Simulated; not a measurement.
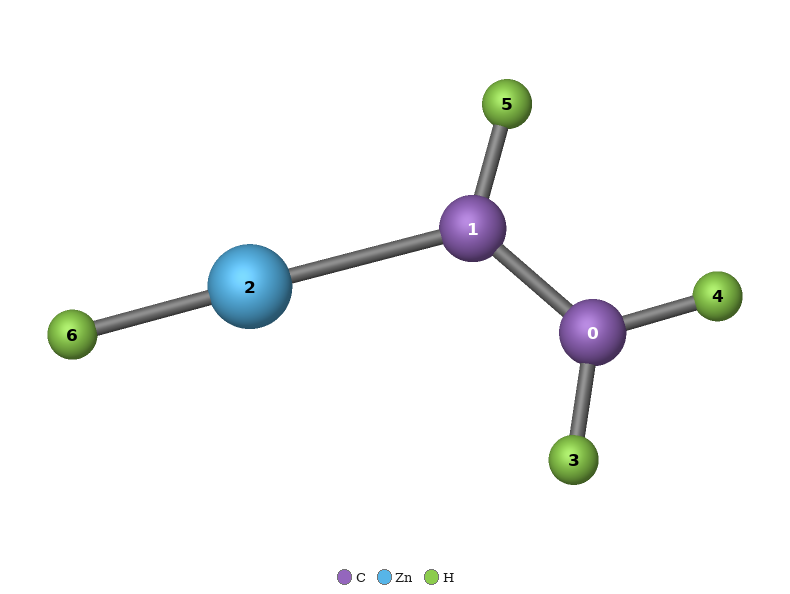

The picture shows the input geometry. Atoms are numbered from 0, in the order of the input.

Input:

```yaml
crystal:
  periodic: [false, false, false]
  atoms:
    - {symbol: C, position_ang: [-0.962669, 0.490225, -0.505881]}
    - {symbol: C, position_ang: [0.082244, 0.432295, 0.320897]}
    - {symbol: Zn, position_ang: [1.297674, -1.062790, 0.420459]}
    - {symbol: H, position_ang: [-1.211704, -0.313130, -1.195483]}
    - {symbol: H, position_ang: [-1.632271, 1.348607, -0.540285]}
    - {symbol: H, position_ang: [0.228106, 1.300035, 0.965548]}
    - {symbol: H, position_ang: [2.259921, -2.263142, 0.489147]}
basis:
  gaussian: {orbitals: "6-31G*"}
hamiltonian: {xc: {name: PBE}, dispersion: d3bj}
md: {timestep: 0.5 fs, n_steps: 30, ensemble: nvt_langevin, temperature: 700, initial_velocities: maxwell_boltzmann, friction: 0.01, seed: 806}
```

It was started with:

```sh
dft run in.yaml --threads 2 --pin off --events-out ev --progress --plain --max-ram 4352MiB
```

What the program printed (its end):

```
mean field -50537.93959720 eV, -1857.2350243511 hartree, gradient 2.8e-5 eV, S^2 0.000000; 1 other end points of the search recorded, 0 dependent functions left out
the calculation of the forces begins
reference -50537.93963644 eV, -1857.2350257934 hartree; 23, 23 occupied and 51, 51 virtual orbitals, 892 factors
md step    30: t =    15.00 fs  T =   313.7 K  F+E_penalty+E_count = -50538.05124548 eV  E_kin = 0.283879 eV  (26 SCF iters)
Total energy: -50538.05128473 eV, -1857.2391287923 hartree
Atom 0 at    -0.832319     0.494940    -0.573244 Å, force     0.528360    -1.190324    -0.982566 eV/Å
Atom 1 at     0.204196     0.506206     0.311419 Å, force    -0.623127     0.554095     0.212897 eV/Å
Atom 2 at     1.266462    -1.090126     0.448496 Å, force    -0.465251     0.897857    -0.240254 eV/Å
Atom 3 at    -0.955955    -0.416305    -1.234233 Å, force    -0.108002     0.639044     0.545347 eV/Å
Atom 4 at    -1.525229     1.303091    -0.886376 Å, force     0.319102     0.021094     0.562216 eV/Å
Atom 5 at     0.288991     1.460890     0.895492 Å, force     0.199597    -0.653013    -0.208347 eV/Å
Atom 6 at     2.059600    -2.343709     0.149863 Å, force     0.149320    -0.268753     0.110707 eV/Å
Dipole moment:    -0.042271     0.077559     0.067999 e Å
```

Self-consistency was reached.

Cost: the run behind this (7 atoms in its input) needed 37 s of wall time on 2 threads of Arm Neoverse V1. The host was shared with other jobs. The program was a development build.
